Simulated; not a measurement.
# Single-point calculation of HfB4

System: HfB4 (R-3m, 10 atoms in the cell).
Method: DFT PBE, scalar-relativistic, plane waves, PAW, no spin polarisation.

The structure was made by a generator, so it may or may not be a known phase.

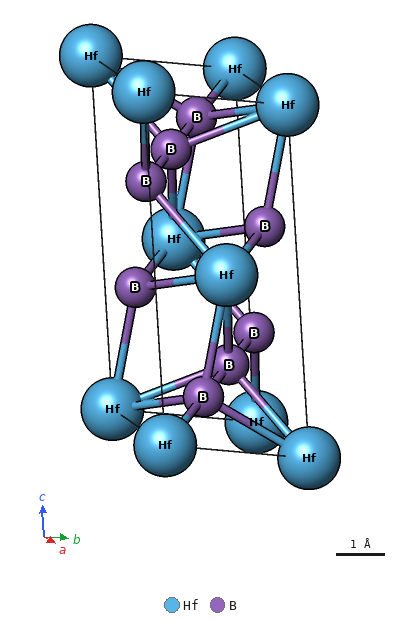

*The input geometry (ball-and-stick view of the cell of the calculation, seen slightly off an axis).*

**Key numbers**

```json
{"quantity": "outcome", "value": "converged"}
{"quantity": "space group (tolerance 0.01 Å)", "value": "R-3m (166)"}
{"quantity": "electrons treated", "value": "76"}
{"quantity": "free energy", "value": "−32682.7998 eV"}
{"quantity": "Fermi energy", "value": "13.007 eV"}
{"quantity": "gap on the k-point mesh", "value": "none (metallic)"}
{"quantity": "pressure", "value": "0.06 GPa"}
{"quantity": "largest force (length of the vector)", "value": "0.058 eV/Å"}
{"quantity": "hardware", "value": "1 thread of Arm Neoverse V1, 24 GiB of memory available, shared host"}
{"quantity": "wall time", "value": "20 s"}
{"quantity": "peak memory", "value": "0.52 GiB"}
```

**Remarks**

Spin–orbit coupling is left out, which matters for Hf.

**The input**
```yaml
crystal:
  lattice:
    - [-2.2122051716, -1.2772172513, -3.1707444511]
    - [0.0, -2.5544345026, 3.1707444511]
    - [-4.4244103432, 5.1088690053, 3.1707444511]
  atoms:
    - { symbol: Hf, position: [1.0, 0.0, 0.0] }
    - { symbol: Hf, position: [1.0, 0.5, 0.5] }
    - { symbol: B, position: [0.2510121653, 0.1234817521, 0.3744939174] }
    - { symbol: B, position: [0.2510121653, 0.6234817521, 0.8744939174] }
    - { symbol: B, position: [0.7489878347, 0.3765182479, 0.1255060826] }
    - { symbol: B, position: [0.7489878347, 0.8765182479, 0.6255060826] }
    - { symbol: B, position: [0.4173729899, 0.8739405152, 0.2913135051] }
    - { symbol: B, position: [0.4173729899, 0.3739405152, 0.7913135051] }
    - { symbol: B, position: [0.5826270101, 0.6260594848, 0.2086864949] }
    - { symbol: B, position: [0.5826270101, 0.1260594848, 0.7086864949] }
basis:
  ecutwfc: 420
kpoints:
  mp_grid: { grid: [6, 6, 6] }
hamiltonian:
  xc: pbe
scf:
  occupations: { method: gaussian, width: 0.2 }
  lower_state_search: "off"
output:
  forces: true
  stress: true
  eigenvalues: true
```

Run as:
```bash
dft run input.yaml --threads 1 --pin off --max-ram 2560MiB --backend cpu --events-out ev --progress --plain --runs-dir out
```

**What the program printed**
```
Engine: dft, aarch64-unknown-linux-gnu
Pseudopotentials: kind: paw
Pseudopotential: Hf, paw, valence charge 26, recommended cutoff 420 eV (normal), Hf.paw
Pseudopotential: B, paw, valence charge 3, recommended cutoff 420 eV (normal), B.paw
Functional definition: PBE
  parameter kappa = 0.804
  parameter beta = 0.06672455060314922
  exchange = pbe_x(kappa = kappa, mu = beta*pi^2/3)
  correlation = pbe_c(beta = beta)
Crystal: 10 atoms, lattice volume = 107.506 Å³
Basis set: ecut = 420 eV, 2111 PW (Γ), exchange–correlation on 60×60×100 points (8 copies of the dense FFT grid, shifted against one another)
Bands: 48, of which v1, the nominal top of the filled ones, is band 38 counted from 1 (37 counted from 0)
Symmetry: 8 space group operations
Space group: R-3m (ITA 166), of the structure as read, at distance tolerance 4.8e-5 Å
k-points: 68 of 216
Non-local potential: Hf, projectors of the file, l = 0: 3, l = 1: 2, l = 2: 2, l = 3: 3
Non-local potential: B, projectors of the file, l = 0: 2, l = 1: 2, l = 2: 1
PAW form: soft (Blöchl's): semilocal exchange-correlation on the pseudo side does not see the compensation charge
PAW one-centre angular grid: Hf, 590 points (default); XC on 64 Gauss nodes
PAW one-centre angular grid: B, 110 points (default); XC on 64 Gauss nodes
Initial density: superposition of atomic densities (neutral atoms: chi_scale 0, normalization atom), corrected by the library's trained network
Initial wavefunctions: pseudopotential atomic-orbital guess
Functional: x = pbe(κ = 0.804, μ = 0.2195149727645171), c = pbe(β = 0.06672455060314922)
SCF iter   1: F=—  HF=-32682.803734 eV  |F-HF|=—  |Δ(HF+E_count)|=         —  Δρ=5.85e-3  dr2=3.15e-2  ethr=1.77e-3  ⟨swp⟩=4.8  Hψ=11461  notcnv=0
preconditioner: auto → Kerker (q_TF=auto, 2.575 Å⁻¹)  [metal: Δε(μ)=0.017 eV  Ē_g=10.654 eV  σ=0.200 eV  W_gap=0.05  n_scr=28 (ndim 8)  ℏωp=27.7 eV  f_vac=0.000  D(μ)=5.70/eV (n_scr^D=46)]
SCF iter   2: F=—  HF=-32682.800879 eV  |F-HF|=—  |Δ(HF+E_count)|=   2.86e-3  Δρ=3.49e-3  dr2=1.08e-2  ethr=4.15e-5  ⟨swp⟩=1.2  Hψ=3837  notcnv=0
SCF iter   3: F=—  HF=-32682.799756 eV  |F-HF|=—  |Δ(HF+E_count)|=   1.12e-3  Δρ=4.46e-4  dr2=1.93e-4  ethr=1.42e-5  ⟨swp⟩=2.0  Hψ=4314  notcnv=0
SCF iter   4: F=—  HF=-32682.799796 eV  |F-HF|=—  |Δ(HF+E_count)|=   4.08e-5  Δρ=2.63e-4  dr2=4.55e-5  ethr=2.54e-7  ⟨swp⟩=2.0  Hψ=5690  notcnv=0
SCF iter   5: F=—  HF=-32682.799756 eV  |F-HF|=—  |Δ(HF+E_count)|=   3.99e-5  Δρ=7.78e-5  dr2=3.48e-6  ethr=5.99e-8  ⟨swp⟩=2.0  Hψ=5654  notcnv=0
SCF iter   6: F=—  HF=-32682.799790 eV  |F-HF|=—  |Δ(HF+E_count)|=   3.32e-5  Δρ=1.64e-5  dr2=1.81e-7  ethr=4.58e-9  ⟨swp⟩=2.0  Hψ=5647  notcnv=0
SCF iter   7: F=-32682.799790 eV  HF=-32682.799790 eV  |F-HF|=1.12e-8  |Δ(HF+E_count)|=   2.28e-8  Δρ=3.71e-6  dr2=1.25e-8  ethr=1.32e-10  ⟨swp⟩=8.8  Hψ=13026  notcnv=0
SCF 1 converged in 7 iterations: F = -32682.799790 eV  dr2 = 1.25e-8
  greatest PAW one-centre occupation: 0.998 electrons in one spin orbital (limit 2), on the Hf atom at site 1 (counted from 0), in its partial waves of l = 0
```

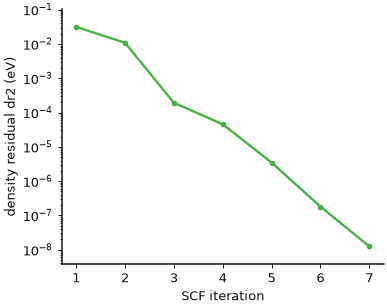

*Convergence of the self-consistent field: density residual dr2 against the SCF iteration.*

The residual falls at every step.

```
SCF converged after 7 iterations
Free energy (F): -32682.799790 eV
Harris-Foulkes:  -32682.799790 eV  (|F-HF|=1.12e-8)
Internal energy: -32682.685636 eV  (E = F + TS)
E sigma→0 (E₀):  -32682.742713 eV
Entropy (-TS):   -0.114154 eV (-11.415 meV/atom)
Fermi energy:    13.007247 eV
--- Per-component energies (eV) ---
  E_band       = -101.702772
  E_kinetic    = 1209.714747
  E_local      = -12756.690939  (includes V_loc(G=0)·N_el)
  E_nonlocal   = -2384.902218
  E_hartree    = 5914.732703
  E_xc         = -848.932969
  E_vxc        = -826.711346  (∫ρ·V_xc dr)
  E_paw        = -14482.654198  (= ΣΔE_a)
  E_vpaw       = 2827.426165  (= ΣTr[D̂ρ^β])
  E_aug_tail   = -0.000022  (compensation charges beyond the density's cutoff)
  E_ewald      = -9333.952741
  E_smearing   = -0.114154  (= −TS)
  E_closure    = -0.000000  (closes the sum)
  Σ components = -32682.799790   (vs F -32682.799790, Δ=0.00e0)
--- Forces (eV/Å), atoms counted from 1 ---
  atom   1  Hf     0.00000000     0.00000000    -0.00000000
  atom   2  Hf     0.00000000     0.00000000     0.00000000
  atom   3  B     -0.00180361     0.00104132    -0.01788079
  atom   4  B     -0.00180361     0.00104132    -0.01788079
  atom   5  B      0.00180361    -0.00104132     0.01788079
  atom   6  B      0.00180361    -0.00104132     0.01788079
  atom   7  B     -0.00266323     0.00153761     0.05820584
  atom   8  B     -0.00266323     0.00153761     0.05820584
  atom   9  B      0.00266323    -0.00153761    -0.05820584
  atom  10  B      0.00266323    -0.00153761    -0.05820584
  max |Σ_I F_I| component: 1.18e-16 eV/Å
--- Stress (GPa, compression-positive) ---
       -0.093862      -0.206983       0.165664
       -0.206983      -0.332866      -0.095646
        0.165664      -0.095646       0.594771
  P = ⅓ Tr σ = 0.0560 GPa (0.560 kbar)
--- Band table (eV; the first three rows and the last of 68) ---
  k-point 0: bands = ["-48.7563", "-48.7555", "-17.5051", "-17.4624", "-17.4590", "-17.4586", "-17.3686", "-17.3511", "0.6572", "1.2263", "1.2382", "1.2446", "1.2465", "1.2472", "1.2472", "1.2534", "1.2542", "1.2760", "1.2778", "1.2856", "1.2860", "1.2871", "1.2875", "2.7972", "3.7050", "7.5746", "7.8887", "8.0610", "8.1373", "9.0838", "9.0846", "9.6784", "9.9866", "11.0341", "11.0613", "12.1990", "12.3405", "12.3414", "12.5579", "12.8721", "13.3336", "13.3348", "15.1413", "15.4462", "15.9390", "15.9391", "17.2861", "18.0813"]
  k-point 1: bands = ["-48.7563", "-48.7555", "-17.5019", "-17.4621", "-17.4619", "-17.4589", "-17.3676", "-17.3525", "0.7361", "1.2272", "1.2375", "1.2447", "1.2469", "1.2471", "1.2476", "1.2530", "1.2537", "1.2761", "1.2782", "1.2850", "1.2861", "1.2870", "1.2872", "2.4139", "4.1454", "7.1887", "7.8986", "8.0533", "8.2044", "9.1485", "9.3564", "9.5982", "9.9905", "10.9127", "11.0840", "12.0050", "12.1195", "12.4850", "12.6699", "12.8045", "13.6121", "13.8352", "14.8801", "15.2520", "15.6738", "16.0115", "17.4174", "18.2807"]
  k-point 2: bands = ["-48.7561", "-48.7557", "-17.4931", "-17.4700", "-17.4614", "-17.4596", "-17.3648", "-17.3562", "0.9677", "1.2297", "1.2353", "1.2450", "1.2469", "1.2480", "1.2486", "1.2520", "1.2526", "1.2761", "1.2794", "1.2836", "1.2862", "1.2868", "1.2877", "1.8487", "4.8849", "6.4634", "7.9322", "8.0270", "8.3961", "9.0747", "9.3356", "9.8893", "10.1499", "10.8122", "11.0563", "11.4768", "12.1031", "12.4081", "12.9609", "13.2859", "13.8545", "13.9932", "14.5328", "15.2641", "15.4945", "16.3372", "17.2468", "17.5440"]
  k-point 67: bands = ["-48.7549", "-48.7547", "-17.4942", "-17.4844", "-17.4736", "-17.4732", "-17.4209", "-17.3898", "1.2215", "1.2390", "1.2468", "1.2499", "1.2502", "1.2505", "1.2519", "1.2541", "1.2745", "1.2821", "1.2832", "1.2833", "1.2900", "1.2917", "2.6543", "3.4706", "4.0091", "4.4671", "6.1667", "7.2375", "7.9680", "7.9680", "8.2088", "9.3865", "9.9153", "11.6235", "11.6956", "12.1340", "12.9246", "12.9248", "13.3369", "14.7608", "15.2008", "15.2010", "15.2016", "15.4842", "17.0545", "17.2716", "18.4054", "18.4057"]
```

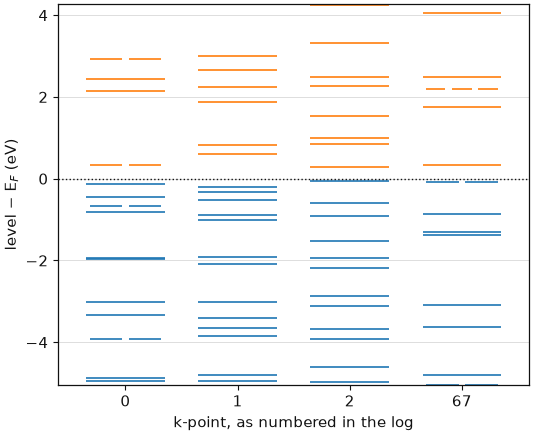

*Kohn–Sham levels near the Fermi level (dotted) at the few k-points that the log prints; levels within 0.02 eV of each other stand side by side.*

The system is metallic on the full mesh.
